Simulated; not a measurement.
Single-point calculation, with input and output: Yb₃Se₃S

System: Yb₃Se₃S (slab, 7 atoms in the cell).
Method: DFT, PBE, plane waves, PAW.

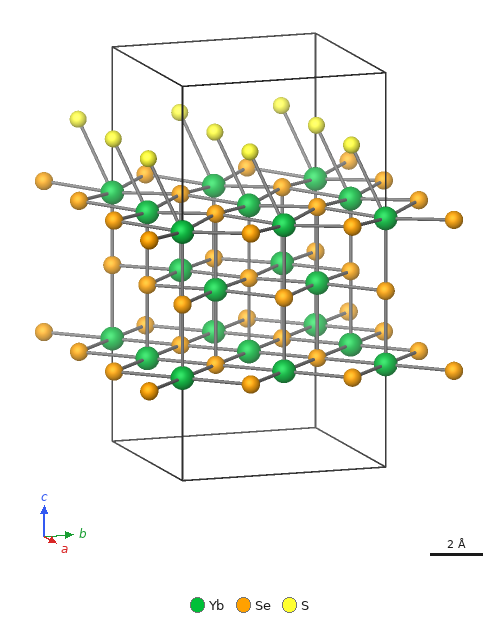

Figure 1. The structure as given in the input (ball-and-stick view of the 2 × 2 repeat of the cell, with the vacuum cut short, seen slightly off an axis; bonded neighbours outside the cell are drawn too).

The input:
```yaml
crystal:
  lattice:
    - [4.1408172701, 0.0, 0.0]
    - [0.0, 4.1408172701, 0.0]
    - [0.0, 0.0, 24.8559999426]
  atoms:
    - { symbol: Yb, position: [0.0, 0.0, 0.3419697465] }
    - { symbol: Se, position: [0.5, 0.5, 0.3419697465] }
    - { symbol: Yb, position: [0.5, 0.5, 0.460426062] }
    - { symbol: Se, position: [0.0, 0.0, 0.4580922765] }
    - { symbol: Yb, position: [0.0, 0.0, 0.5727450502] }
    - { symbol: Se, position: [0.5, 0.5, 0.580533355] }
    - { symbol: S, position: [0.75, 0.75, 0.6834285665] }
basis:
  ecutwfc: 420
kpoints:
  mp_grid: { grid: [7, 7, 1] }
hamiltonian:
  xc: pbe
scf:
  occupations: { method: gaussian, width: 0.1 }
  max_iter: 60
output:
  forces: true
  eigenvalues: true
efield:
  axis: 3
  dipole_correction: true
  ramp_width: 0.04
accuracy: 2.5
```

Machine: 4 threads of Arm Neoverse V2, 24 GiB of memory available, shared host.

Launched with:
```bash
dft run input.yaml --threads 4 --pin off --max-ram 10240MiB --backend cpu --events-out ev --progress --plain --runs-dir out
```

The program's output:
```
Error: YAML parse error: error: line 30 column 1: unknown variant `2.5`, expected one of low, medium, high
  --> <input>:30:1
   |
28 |   dipole_correction: true
29 |   ramp_width: 0.04
30 | accuracy: 2.5
   | ^ unknown variant `2.5`, expected one of low, medium, high
```

What the run reported:

| quantity | value |
| --- | --- |
| outcome | refused by the program |

Diagnosis:

The input was spoiled on purpose: a value of the wrong type (`accuracy`). The program refused the input: “YAML parse error: error: line 30 column 1: unknown variant `2.5`, expected one of low, medium, high --> <input>:30:1 | 28 | dipole_correction: true 29 | ramp_width: 0.04 30 | accuracy: 2.5 | ^ unknown variant `2.5`, expected one of low, medium, high”

The run behind this (7 atoms in its input) lasted 0.02 s of wall time on 4 threads of Arm Neoverse V2. The machine was shared with other jobs. The program was a development build.
